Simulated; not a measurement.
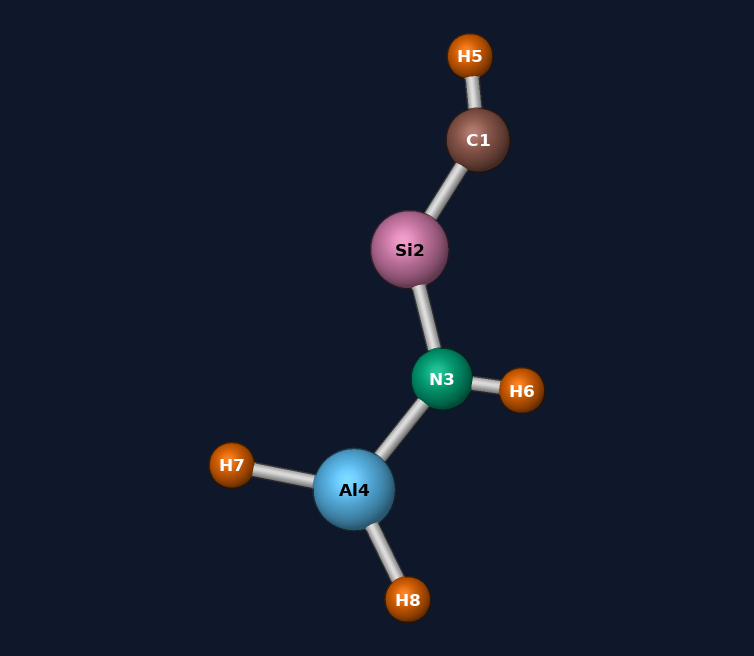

The questions are on Mulliken charges. The geometry was computed by an optimisation with PBE-D4/def2-SVP. No frequency run is at hand to confirm it as a minimum. Level of theory: RKS PBE-D4/def2-SVP.

> Which atom carries the highest charge (most positive or least negative)?

Al4 (0.50 e).

> And the lowest?

N3 (−0.51 e).

Give the Mulliken charges atom by atom.

| atom | value (e) |
| --- | --- |
| C1 | −0.25 |
| Si2 | 0.25 |
| N3 | −0.51 |
| Al4 | 0.50 |
| H5 | 0.07 |
| H6 | 0.18 |
| H7 | −0.13 |
| H8 | −0.13 |

Mulliken values depend strongly on the basis set and can even reverse the polarity of a bond.

The run behind this (8 atoms in its input) needed 11 s (wall time) on 2 threads of Arm Neoverse V1. The host was shared, and the program was a development build.
